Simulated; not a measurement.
# Single-point calculation of CaMg4Cl10

CaMg4Cl10 (disordered cell, 15 atoms in the cell), computed with DFT PBE, scalar-relativistic, plane waves, PAW, no spin polarisation.

It belongs to a series of runs on one base structure; here: last frame at 1150 K on a finer mesh. Figures and captions count atoms from 1; the log counts them from 0 in places.

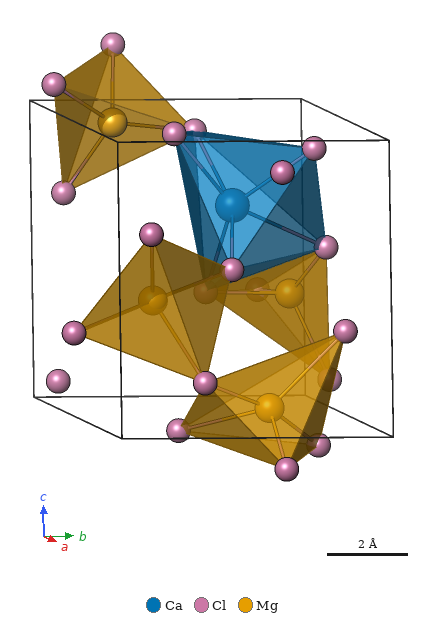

The structure as given in the input (polyhedral view of the cell of the calculation, seen slightly off an axis; polyhedra are completed across the faces of the cell).

**Input file**
```yaml
crystal:
  lattice:
    - [7.291425, -0.098759, -0.179466]
    - [-0.098759, 7.278501, -0.161941]
    - [-0.179466, -0.161941, 7.546734]
  atoms:
    - { symbol: Ca, position: [0.4009333734, 0.6124079677, 0.698868245] }
    - { symbol: Cl, position: [0.8300171182, 0.3645306959, 0.1617358409] }
    - { symbol: Cl, position: [0.0054032086, 0.6039618146, 0.8948295791] }
    - { symbol: Cl, position: [0.8116558961, 0.8897940067, 0.3306636294] }
    - { symbol: Cl, position: [0.6879057831, 0.5146392798, 0.5225854713] }
    - { symbol: Cl, position: [0.1944491644, 0.0276963703, 0.080571276] }
    - { symbol: Cl, position: [0.9528607781, 0.1350464475, 0.6808237518] }
    - { symbol: Cl, position: [0.4594710443, 0.3829556472, 0.9494849645] }
    - { symbol: Cl, position: [0.5735960277, 0.8612641918, 0.9136862683] }
    - { symbol: Cl, position: [0.1715732371, 0.5834585445, 0.3753432926] }
    - { symbol: Cl, position: [0.3956282705, 0.9569008451, 0.5550346347] }
    - { symbol: Mg, position: [0.7121715497, 0.2140081756, 0.4248184286] }
    - { symbol: Mg, position: [0.1525051388, 0.8984081178, 0.3655547076] }
    - { symbol: Mg, position: [0.7287334701, 0.6327607178, 0.0623147943] }
    - { symbol: Mg, position: [0.0477067895, 0.2890330332, 0.930550488] }
basis:
  ecutwfc: 420
kpoints:
  mp_grid: { grid: [3, 3, 3] }
hamiltonian:
  xc: pbe
scf:
  occupations: { method: fermi_dirac, width: 0.0991 }
output:
  forces: true
  stress: true
  eigenvalues: true
  populations: true
  write_density: true
  write_potential: true
  elf: true
  volumetric_format: npy
```

Run on 2 threads of AMD EPYC (Zen 5), 16 GiB of memory available, shared host.

Launch command:
```bash
dft run input.yaml --threads 2 --pin off --max-ram 5120MiB --backend cpu --events-out ev --progress --plain --runs-dir out
```

**Log**
```
Engine: dft, x86_64-unknown-linux-gnu
Pseudopotentials: kind: paw
Pseudopotential: Ca, paw, valence charge 10, recommended cutoff 420 eV (normal), Ca.paw
Pseudopotential: Cl, paw, valence charge 7, recommended cutoff 420 eV (normal), Cl.paw
Pseudopotential: Mg, paw, valence charge 10, recommended cutoff 420 eV (normal), Mg.paw
Functional definition: PBE
  parameter kappa = 0.804
  parameter beta = 0.06672455060314922
  exchange = pbe_x(kappa = kappa, mu = beta*pi^2/3)
  correlation = pbe_c(beta = beta)
Crystal: 15 atoms, lattice volume = 400.005 Å³
Basis set: ecut = 420 eV, 7797 PW (Γ), exchange–correlation on 100×100×108 points (8 copies of the dense FFT grid, shifted against one another)
Bands: 75, of which v1, the nominal top of the filled ones, is band 60 counted from 1 (59 counted from 0)
Symmetry: 1 space group operations
Space group: P1 (ITA 1), of the structure as read, at distance tolerance 7.4e-5 Å
k-points: 14 of 27 (time reversal used)
Non-local potential: Ca, projectors of the file, l = 0: 3, l = 1: 2, l = 2: 2
Non-local potential: Cl, projectors of the file, l = 0: 2, l = 1: 2, l = 2: 2
Non-local potential: Mg, projectors of the file, l = 0: 3, l = 1: 2, l = 2: 1
PAW form: soft (Blöchl's): semilocal exchange-correlation on the pseudo side does not see the compensation charge
PAW one-centre angular grid: Ca, 110 points (default); XC on 64 Gauss nodes
PAW one-centre angular grid: Cl, 110 points (default); XC on 64 Gauss nodes
PAW one-centre angular grid: Mg, 110 points (default); XC on 64 Gauss nodes
Initial density: superposition of atomic densities (neutral atoms: chi_scale 0, normalization atom), corrected by the library's trained network
Initial wavefunctions: pseudopotential atomic-orbital guess
Functional: x = pbe(κ = 0.804, μ = 0.2195149727645171), c = pbe(β = 0.06672455060314922)
SCF iter   1: F=—  HF=-20332.884540 eV  |F-HF|=—  |Δ(HF+E_count)|=         —  Δρ=1.22e-3  dr2=1.29e-2  ethr=1.77e-3  ⟨swp⟩=9.2  Hψ=5306  notcnv=0  defer=1
preconditioner: auto → Resta (q_TF=auto, 2.232 Å⁻¹)  ε∞=3.2  [insulator: Δε(μ)=3.951 eV  Ē_g=11.121 eV  σ=0.099 eV  W_gap=1.00  n_scr=80 (ndim 8)  ℏωp=16.6 eV  f_vac=0.129  D(μ)=0.00/eV (n_scr^D=0)  ε∞_Penn≈3.2]
SCF iter   2: F=—  HF=-20332.885335 eV  |F-HF|=—  |Δ(HF+E_count)|=   7.95e-4  Δρ=6.29e-4  dr2=2.60e-3  ethr=1.07e-5  ⟨swp⟩=2.0  Hψ=2002  notcnv=0  defer=1
SCF iter   3: F=—  HF=-20332.885033 eV  |F-HF|=—  |Δ(HF+E_count)|=   3.02e-4  Δρ=3.17e-4  dr2=6.10e-4  ethr=2.16e-6  ⟨swp⟩=2.0  Hψ=1531  notcnv=0  defer=1
SCF iter   4: F=—  HF=-20332.885224 eV  |F-HF|=—  |Δ(HF+E_count)|=   1.91e-4  Δρ=7.26e-5  dr2=3.97e-5  ethr=5.08e-7  ⟨swp⟩=2.0  Hψ=1549  notcnv=0  defer=1
SCF iter   5: F=—  HF=-20332.884498 eV  |F-HF|=—  |Δ(HF+E_count)|=   7.26e-4  Δρ=2.24e-5  dr2=4.52e-6  ethr=3.31e-8  ⟨swp⟩=2.0  Hψ=1377  notcnv=0  defer=1
SCF iter   6: F=—  HF=-20332.884499 eV  |F-HF|=—  |Δ(HF+E_count)|=   1.13e-6  Δρ=6.80e-6  dr2=3.70e-7  ethr=3.77e-9  ⟨swp⟩=2.0  Hψ=1373  notcnv=0  defer=1
SCF iter   7: F=-20332.884500 eV  HF=-20332.884500 eV  |F-HF|=9.63e-9  |Δ(HF+E_count)|=   6.20e-8  Δρ=1.54e-6  dr2=1.64e-8  ethr=8.33e-11  ⟨swp⟩=15.2  Hψ=7761  notcnv=0
SCF 1 converged in 7 iterations: F = -20332.884500 eV  dr2 = 1.64e-8
  greatest PAW one-centre occupation: 1.000 electrons in one spin orbital (limit 2), on the Mg atom at site 12 (counted from 0), in its partial waves of l = 0
```

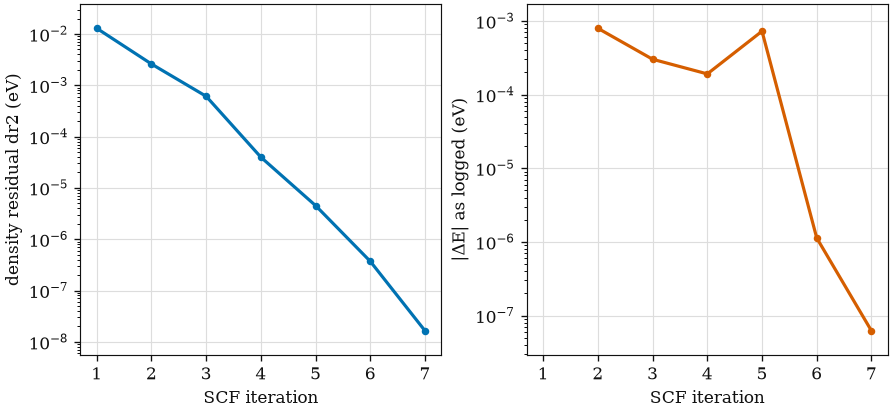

Convergence of the self-consistent field: density residual dr2 and size of the energy change against the SCF iteration. The residual falls at every step.

```
SCF converged after 7 iterations
Free energy (F): -20332.884500 eV
Harris-Foulkes:  -20332.884500 eV  (|F-HF|=9.63e-9)
Internal energy: -20332.884500 eV  (E = F + TS)
E sigma→0 (E₀):  -20332.884500 eV
Fermi energy:    3.529849 eV
--- Per-component energies (eV) ---
  E_band       = -1968.215830
  E_kinetic    = 2201.859919
  E_local      = -11396.688494  (includes V_loc(G=0)·N_el)
  E_nonlocal   = 729.534021
  E_hartree    = 4096.119633
  E_xc         = -1329.147585
  E_vxc        = -1546.927160  (∫ρ·V_xc dr)
  E_paw        = -8622.660969  (= ΣΔE_a)
  E_vpaw       = -148.234059  (= ΣTr[D̂ρ^β])
  E_aug_tail   = 0.000882  (compensation charges beyond the density's cutoff)
  E_ewald      = -6011.901906
  E_smearing   = -0.000000  (= −TS)
  E_closure    = 0.000000  (closes the sum)
  Σ components = -20332.884500   (vs F -20332.884500, Δ=0.00e0)
--- Forces (eV/Å), atoms counted from 1 ---
  atom   1  Ca    -0.59700467     0.35507928    -0.37410772
  atom   2  Cl     0.32654140    -1.80046759     0.79247138
  atom   3  Cl     0.47366685     0.43698742    -0.58083585
  atom   4  Cl    -0.10786807     0.34991375    -0.24515931
  atom   5  Cl    -0.42639375    -0.16244498     0.25775826
  atom   6  Cl    -0.28983472     0.36763681     0.32030647
  atom   7  Cl    -0.43297794    -0.28346469    -1.14665368
  atom   8  Cl    -0.46084215     0.22301638    -0.20293111
  atom   9  Cl     0.44646612    -0.33529158     0.46049828
  atom  10  Cl     0.41608590    -0.38343056     0.45336381
  atom  11  Cl     0.64784947     1.04248903    -0.07218908
  atom  12  Mg     0.50608144    -0.81465388     0.27550065
  atom  13  Mg    -0.75649944     0.07846535    -0.84650607
  atom  14  Mg    -0.48752335     1.03695772    -0.28641560
  atom  15  Mg     0.74231929    -0.11077310     1.19493477
  max |Σ_I F_I| component: 6.64e-5 eV/Å
--- Stress (GPa, compression-positive) ---
        1.574242      -0.190327       0.459197
       -0.190327       1.658958      -0.027908
        0.459198      -0.027908       2.304339
  P = ⅓ Tr σ = 1.8458 GPa (18.458 kbar)
--- Band table (eV; the first three rows and the last of 14) ---
  k-point 0: bands = ["-73.7343", "-72.8702", "-72.7578", "-72.3919", "-40.5350", "-40.4913", "-40.4357", "-39.6580", "-39.6377", "-39.5822", "-39.5527", "-39.5109", "-39.4782", "-39.1835", "-39.1364", "-39.1246", "-37.2344", "-18.3245", "-18.3041", "-18.2530", "-12.9600", "-12.2813", "-11.9605", "-11.9136", "-11.8590", "-11.7821", "-11.4185", "-11.2562", "-11.2015", "-11.1527", "-2.7077", "-2.2559", "-1.8498", "-1.6453", "-1.4736", "-1.3360", "-1.0709", "-0.9858", "-0.7550", "-0.6277", "-0.5863", "-0.5175", "-0.2909", "-0.1784", "-0.0875", "0.0072", "0.1594", "0.2163", "0.3220", "0.4257", "0.5658", "0.6412", "0.6645", "0.8290", "0.8807", "0.9421", "1.0490", "1.0832", "1.2858", "1.3704", "5.3353", "6.7607", "7.3147", "7.4934", "7.5778", "7.9241", "8.0112", "8.0319", "8.3957", "8.5117", "8.6429", "8.8647", "9.0580", "9.1474", "9.4724"]
  k-point 1: bands = ["-73.7343", "-72.8702", "-72.7578", "-72.3919", "-40.5350", "-40.4913", "-40.4357", "-39.6580", "-39.6377", "-39.5822", "-39.5527", "-39.5109", "-39.4782", "-39.1835", "-39.1364", "-39.1246", "-37.2344", "-18.3245", "-18.3041", "-18.2531", "-12.9453", "-12.2877", "-11.9999", "-11.9214", "-11.8708", "-11.7378", "-11.4275", "-11.2529", "-11.1876", "-11.1552", "-2.6895", "-2.3455", "-1.7423", "-1.6515", "-1.4745", "-1.2851", "-1.1090", "-0.9089", "-0.7226", "-0.6640", "-0.5835", "-0.4877", "-0.2992", "-0.1582", "-0.1014", "0.0427", "0.1706", "0.2270", "0.3135", "0.3910", "0.4755", "0.5918", "0.6698", "0.7621", "0.8383", "0.9308", "1.0219", "1.1037", "1.2612", "1.3787", "5.7685", "6.7428", "7.2961", "7.4184", "7.4998", "7.7159", "7.7999", "8.0978", "8.2695", "8.5367", "8.6407", "8.8770", "9.1050", "9.2326", "9.3885"]
  k-point 2: bands = ["-73.7343", "-72.8702", "-72.7578", "-72.3919", "-40.5350", "-40.4913", "-40.4357", "-39.6580", "-39.6377", "-39.5822", "-39.5527", "-39.5109", "-39.4782", "-39.1835", "-39.1364", "-39.1246", "-37.2344", "-18.3245", "-18.3042", "-18.2530", "-12.9462", "-12.2866", "-11.9720", "-11.9185", "-11.8777", "-11.7544", "-11.4080", "-11.2804", "-11.2040", "-11.1433", "-2.6554", "-2.2832", "-1.7698", "-1.7014", "-1.4528", "-1.2479", "-1.1066", "-0.9503", "-0.7943", "-0.6812", "-0.5497", "-0.4052", "-0.2931", "-0.1770", "-0.1119", "0.0112", "0.1196", "0.2262", "0.2669", "0.4091", "0.5657", "0.6205", "0.6617", "0.7525", "0.8539", "0.8932", "0.9608", "1.1371", "1.3026", "1.3263", "5.8237", "6.7920", "7.2820", "7.3848", "7.4879", "7.7831", "7.9017", "8.0589", "8.2646", "8.3890", "8.6040", "8.9290", "9.0420", "9.2193", "9.2981"]
  k-point 13: bands = ["-73.7343", "-72.8702", "-72.7578", "-72.3919", "-40.5350", "-40.4913", "-40.4357", "-39.6580", "-39.6377", "-39.5822", "-39.5527", "-39.5109", "-39.4782", "-39.1835", "-39.1364", "-39.1246", "-37.2344", "-18.3246", "-18.3042", "-18.2530", "-12.9298", "-12.2558", "-12.0115", "-11.9604", "-11.8780", "-11.7323", "-11.4258", "-11.2860", "-11.1893", "-11.1284", "-2.5946", "-2.2872", "-1.7843", "-1.6177", "-1.3755", "-1.2145", "-1.0879", "-0.9558", "-0.8322", "-0.6499", "-0.6149", "-0.4332", "-0.3416", "-0.2231", "-0.1048", "0.0480", "0.0788", "0.2191", "0.3415", "0.3874", "0.4891", "0.5480", "0.6288", "0.6977", "0.7892", "0.9241", "1.0274", "1.1294", "1.2663", "1.3614", "6.0661", "6.8316", "7.1939", "7.4045", "7.4749", "7.6548", "7.9027", "8.0257", "8.2171", "8.4437", "8.5315", "8.8697", "9.0174", "9.2119", "9.4527"]
--- Löwdin populations: 15 sites ---
  site symbol       q [e]
     0     Ca      8.3481
     1     Cl      7.6720
     2     Cl      7.6889
     3     Cl      7.6695
     4     Cl      7.6791
     5     Cl      7.7004
     6     Cl      7.7068
     7     Cl      7.7057
     8     Cl      7.6749
     9     Cl      7.7251
    10     Cl      7.6978
    11     Mg      8.4646
    12     Mg      8.4785
    13     Mg      8.4738
    14     Mg      8.4706
  spilling = 0.007034 (of n_electrons = 120.000000)
```

**File populations.tsv**
```
# site	symbol	l	j	q
# orbitals = lowdin
# n_electrons = 120.000000
# spilling = 0.007034
0	Ca	0_3S	-	1.996729
0	Ca	0_4S	-	0.353971
0	Ca	1_3P	-	5.997421
1	Cl	0_3S	-	1.920311
1	Cl	1_3P	-	5.751659
2	Cl	0_3S	-	1.934420
2	Cl	1_3P	-	5.754504
3	Cl	0_3S	-	1.937178
3	Cl	1_3P	-	5.732354
4	Cl	0_3S	-	1.934473
4	Cl	1_3P	-	5.744657
5	Cl	0_3S	-	1.938106
5	Cl	1_3P	-	5.762305
6	Cl	0_3S	-	1.932446
6	Cl	1_3P	-	5.774330
7	Cl	0_3S	-	1.948864
7	Cl	1_3P	-	5.756800
8	Cl	0_3S	-	1.940656
8	Cl	1_3P	-	5.734241
9	Cl	0_3S	-	1.943505
9	Cl	1_3P	-	5.781568
10	Cl	0_3S	-	1.934246
10	Cl	1_3P	-	5.763575
11	Mg	0_2S	-	1.999348
11	Mg	0_3S	-	0.465401
11	Mg	1_2P	-	5.999892
12	Mg	0_2S	-	1.998998
12	Mg	0_3S	-	0.479614
12	Mg	1_2P	-	5.999901
13	Mg	0_2S	-	1.998887
13	Mg	0_3S	-	0.475051
13	Mg	1_2P	-	5.999906
14	Mg	0_2S	-	1.999052
14	Mg	0_3S	-	0.471629
14	Mg	1_2P	-	5.999905
```

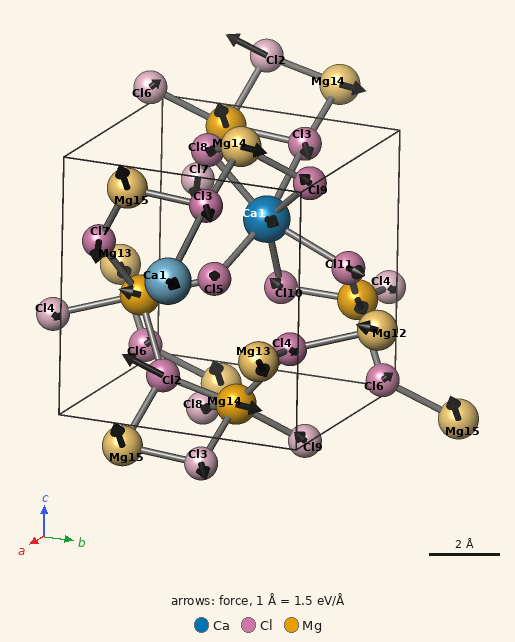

Forces on the atoms as black arrows (ball-and-stick view of the cell of the calculation, seen slightly off an axis; neighbours outside the cell are drawn fainter; atoms are numbered from 1 in the order of the input). The largest act on Cl2 (1.99 eV/Å); Mg15 (1.41 eV/Å); Cl7 (1.26 eV/Å); Cl11 (1.23 eV/Å), among others. The geometry is not a stationary point of this energy.

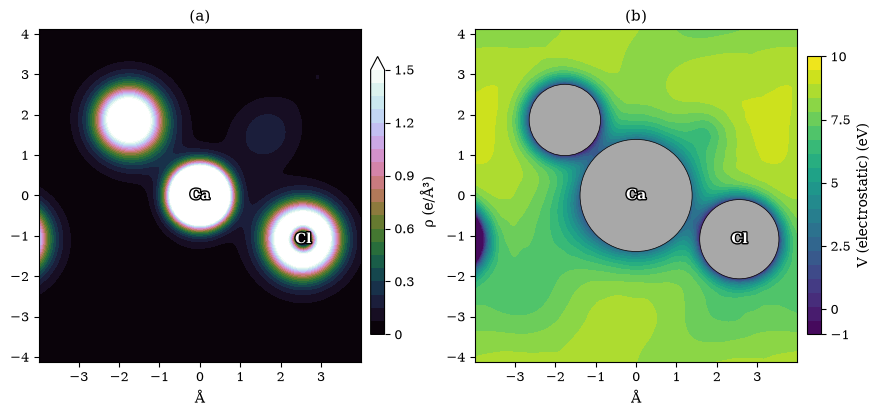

(a) valence electron density; (b) electrostatic potential energy of an electron on the (100) plane of the calculation cell. Grey discs, where drawn, cover atomic cores. Atoms in the plane: Ca and Cl. Away from the nuclei the density in this plane falls to 0.003 e/Å³ at its lowest. Outside the cores the potential energy rises away from the atoms and is highest about 1.9 Å from the nearest atoms; outside the discs it spans about 10 eV, and its zero is arbitrary. Core electrons are frozen (PAW), so the fields are smoothed inside the atomic spheres.

**Summary**

```tsv
quantity	value
outcome	converged
electrons treated	120
free energy	−20332.8845 eV
Fermi energy	3.530 eV
gap on the k-point mesh	3.95 eV
pressure	1.85 GPa
largest force (length of the vector)	1.994 eV/Å
wall time	7.4 s (CPU time 14 s)
peak memory	0.88 GiB
```
